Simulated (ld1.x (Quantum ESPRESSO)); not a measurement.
**Erbium: generating and testing a TM potential**

Aim: build the potential from the settings below, then test how well it stands in for the atom: other configurations, scattering, ghost states and the plane-wave cutoff that it needs.

Program: ld1.x (Quantum ESPRESSO) 7.5. Reference atom: LDA (PW92), scalar-relativistic, spherical and spin-unpolarised. All values are calculated.

## Step 1: Settings

Typed settings, in words:

```json
{
 "element": "erbium (Er, Z = 68)",
 "type": "norm-conserving Troullier–Martins (Kleinman–Bylander form)",
 "frozen core": "[Kr] 4d10",
 "valence charge": "22",
 "reference configuration": "4f12 5s2 5p6 5d0 6s2 6p0",
 "partial waves": "5p (bound): rc 1.45 bohr; 5d (bound, empty): rc 2.70 bohr; 4f (bound): rc 0.90 bohr; 5s (bound): rc 1.70 bohr",
 "occupied shells without a wave": "6s",
 "local potential": "the s channel",
 "core correction": "not asked for"
}
```

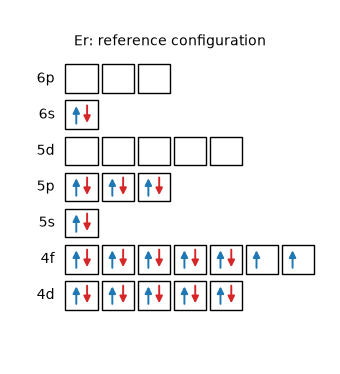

The outer shells as boxes. The arrows follow Hund's rule for the drawing; the calculation itself is spin-unpolarised.

The nodes and maxima of the atom's own shells, from an earlier all-electron run, set the scale for the radii.

All-electron outer shells of the reference configuration (LDA (PW92), scalar-relativistic, ld1.x):

```
shell  level (eV)  outermost node (bohr)  outermost maximum (bohr)
   4p     -313.93                   0.27                      0.49
   4d     -165.20                   0.25                      0.51
   5s      -52.02                   0.60                      1.11
   5p      -26.53                   0.65                      1.28
   6s       -3.99                   1.52                      3.30
   4f       -3.36                      –                      0.51
   6p       -1.18                   1.87                      4.74
   5d       -1.08                   0.73                      2.13
```

## Step 2: Generating the potential

The input, Er.in:

```
 &input
   title='Er', zed=68., rel=1, dft='PW', iswitch=3,
   config='[Xe] 4f12 5d0 6s2 6p0',
   nld=4, rlderiv=2.95, eminld=-6.0, emaxld=5.0, deld=0.02
 /
 &inputp
   pseudotype=2, tm=.true., lloc=0,
   nlcc=.false.,
   file_pseudopw='Er.UPF', file_wfcaegen='ae.wfc', file_wfcncgen='nc.wfc', file_beta='beta', file_chi='chi'
 /
4
5P  2  1   6.00   0.00  1.45  1.45  0.0
5D  3  2   0.00   0.00  2.70  2.70  0.0
4F  4  3  12.00   0.00  0.90  0.90  0.0
5S  1  0   2.00   0.00  1.70  1.70  0.0
 &test
   configts(1)='4f12 5s2 5p6 5d0 6s2 6p0'
 /
```

On the command line:

```sh
ld1.x < Er.in > Er.out
```

What the program wrote to Er.out (without the banner and most projector matrices):

```text
     Program LD1 v.7.5
     --------------------------- All-electron run ----------------------------

     Er
     scalar relativistic calculation

     atomic number is 68.00
     dft =PW   lsd =0 sic =0 latt =0  beta=0.20 tr2=1.0E-14
     Exchange-correlation= PW
                           (   1   4   0   0   0   0   0)
     mesh =1267 r(mesh) = 100.03222 a.u. xmin = -7.00 dx = 0.01250
     1 Ry =  13.60569312 eV, c = 137.03599908

     n l     nl                  e(Ry)          e(Ha)          e(eV)
     1 0     1S 1( 2.00)     -4213.3430     -2106.6715    -57325.4523
     2 0     2S 1( 2.00)      -707.9059      -353.9529     -9631.5498
     2 1     2P 1( 6.00)      -626.3537      -313.1768     -8521.9759
     3 0     3S 1( 2.00)      -158.5735       -79.2868     -2157.5024
     3 1     3P 1( 6.00)      -133.7693       -66.8847     -1820.0246
     4 0     4S 1( 2.00)       -31.2352       -15.6176      -424.9764
     4 1     4P 1( 6.00)       -23.0735       -11.5367      -313.9309
     3 2     3D 1(10.00)      -102.6669       -51.3335     -1396.8545
     5 0     5S 1( 2.00)        -3.8237        -1.9118       -52.0237
     5 1     5P 1( 6.00)        -1.9498        -0.9749       -26.5290
     4 2     4D 1(10.00)       -12.1420        -6.0710      -165.2007
     4 3     4F 1(12.00)        -0.2467        -0.1234        -3.3571
     5 2     5D 1( 0.00)        -0.0793        -0.0396        -1.0783
     6 0     6S 1( 2.00)        -0.2929        -0.1465        -3.9857
     6 1     6P 1( 0.00)        -0.0869        -0.0434        -1.1821

     final scf error:  4.8E-16 reached in  33 iterations

     Etot =  -26156.218164 Ry,  -13078.109082 Ha, -355873.477592 eV

     Ekin =   28354.541356 Ry,   14177.270678 Ha,  385783.188329 eV
     Encl =  -64212.190631 Ry,  -32106.095316 Ha, -873651.360485 eV
     Eh   =   10240.155640 Ry,    5120.077820 Ha,  139324.415164 eV
     Exc  =    -538.724528 Ry,    -269.362264 Ha,   -7329.720600 eV

     normalization and overlap integrals

     s(1S/1S) =  1.000000  <r> =   0.0204  <r2> =    0.0006  r(max) =   0.0128
     s(2S/2S) =  1.000000  <r> =   0.0865  <r2> =    0.0088  r(max) =   0.0728
     s(2P/2P) =  1.000000  <r> =   0.0767  <r2> =    0.0072  r(max) =   0.0596
     s(3S/3S) =  1.000000  <r> =   0.2256  <r2> =    0.0581  r(max) =   0.2081
     s(3P/3P) =  1.000000  <r> =   0.2247  <r2> =    0.0585  r(max) =   0.2030
     s(4S/4S) =  1.000000  <r> =   0.5084  <r2> =    0.2919  r(max) =   0.4750
     s(4P/4P) =  1.000000  <r> =   0.5394  <r2> =    0.3312  r(max) =   0.4931
     s(3D/3D) =  1.000000  <r> =   0.2039  <r2> =    0.0488  r(max) =   0.1662
     s(5S/5S) =  1.000000  <r> =   1.2525  <r2> =    1.7697  r(max) =   1.1113
     s(5P/5P) =  1.000000  <r> =   1.4986  <r2> =    2.5675  r(max) =   1.2751
     s(4D/4D) =  1.000000  <r> =   0.5840  <r2> =    0.3963  r(max) =   0.5120
     s(4F/4F) =  1.000001  <r> =   0.8323  <r2> =    0.9759  r(max) =   0.5056
     s(5D/5D) =  1.000000  <r> =   3.5344  <r2> =   16.2915  r(max) =   2.1287
     s(6S/6S) =  1.000000  <r> =   3.9623  <r2> =   17.9335  r(max) =   3.2969
     s(6P/6P) =  1.000000  <r> =   5.7727  <r2> =   38.5593  r(max) =   4.7374

     ------------------------ End of All-electron run ------------------------

     --------------------- Generating NC pseudopotential ---------------------

      Generating local pot.: lloc=0, matching radius rcloc =   1.7000

      Wfc   5P  rcut= 1.463  Using Troullier-Martins method

      Wfc   5D  rcut= 2.733  Using Troullier-Martins method

      Wfc   4F  rcut= 0.910  Using Troullier-Martins method

     ------------------- End of pseudopotential generation -------------------

     [... the all-electron block is printed once more ...]


     Computing logarithmic derivative in   2.96466

       Warning: n=4, l=3 expected 0 nodes, found 1
       Setting wfc to zero for this iteration
       (This warning will only be printed once per wavefunction)

     Computing logarithmic derivative in   2.96466
     Computing the partial wave expansion
       no projector for channel:   0
     R is outside the sphere for l=    1 j= 0.00
     R is outside the sphere for l=    2 j= 0.00
     R is outside the sphere for l=    3 j= 0.00

     ---------------------- Testing the pseudopotential ----------------------

     Er
     scalar relativistic calculation

     atomic number is 68.00   valence charge is 22.00
     dft =PW   lsd =0 sic =0 latt =0  beta=0.20 tr2=1.0E-14
     mesh =1267 r(mesh) = 100.03222 xmin = -7.00 dx = 0.01250

     n l     nl             e AE (Ry)        e PS (Ry)    De AE-PS (Ry)
     4 3     4F   1(12.00)       -0.24675       -0.24662       -0.00012
     1 0     5S   1( 2.00)       -3.82367       -3.82368        0.00000
     2 1     5P   1( 6.00)       -1.94984       -1.94986        0.00002
     3 2     5D   1( 0.00)       -0.07925       -0.07925       -0.00000
     2 0     6S   1( 2.00)       -0.29294       -0.31507        0.02212  !
     3 1     6P   1( 0.00)       -0.08688       -0.08745        0.00057

     eps = 7.8E-15  iter = 38

     Etot =  -26156.218164 Ry,  -13078.109082 Ha, -355873.477592 eV
     Etotps =  -381.560365 Ry,    -190.780183 Ha,   -5191.393241 eV

     Ekin =     499.580869 Ry,     249.790434 Ha,    6797.143989 eV
     Encl =    -781.074175 Ry,    -390.537088 Ha,  -10627.055536 eV
     Ehrt =     369.954730 Ry,     184.977365 Ha,    5033.490523 eV
     Ecxc =     -35.913401 Ry,     -17.956700 Ha,    -488.626710 eV
     Epseu=    -434.108388 Ry,    -217.054194 Ha,   -5906.345506 eV

     ---------------------- End of pseudopotential test ----------------------
```

It took 8.3 s on 1 thread of Neoverse-V2, shared host. (Generation and the later configuration tests together.)

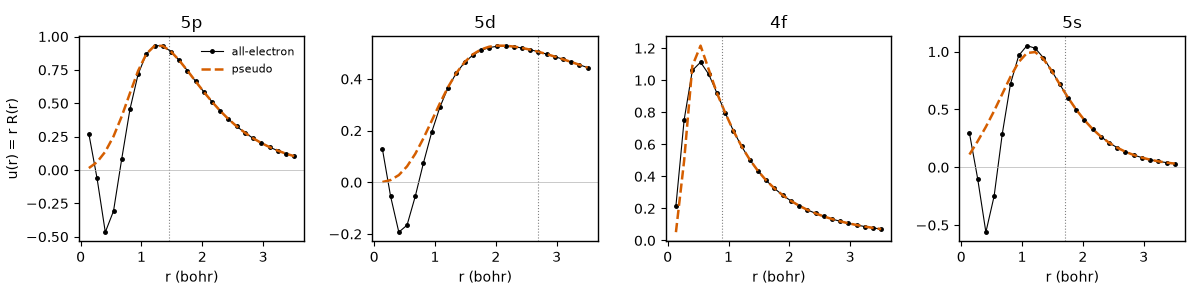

Bound waves of the atom and their pseudo partners (5p, 5d, 4f, 5s), with the matching radii dotted. The curves join 26 sampled radii, too few to resolve the innermost nodes.

(Continued in part 2 of 2.)
